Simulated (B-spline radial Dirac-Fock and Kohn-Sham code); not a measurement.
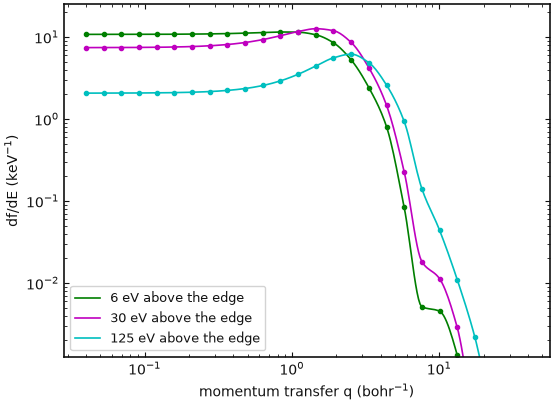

The generalised oscillator strength of one subshell against momentum transfer, at the energies in the key. It refers to atomic Mc, P2 (6p1/2) edge at 140.8 eV (a computed orbital energy). The calculation used first Born approximation, a Dirac–Hartree–Slater potential with a Latter tail, continuum alone (no white lines) (a radial B-spline solver).

> Is there a maximum at finite q at 125 eV above the edge?

Yes, 6.16 keV⁻¹ near q = 2.5 bohr⁻¹.

> What is the optical limit 125 eV above the edge?

2.06 keV⁻¹.
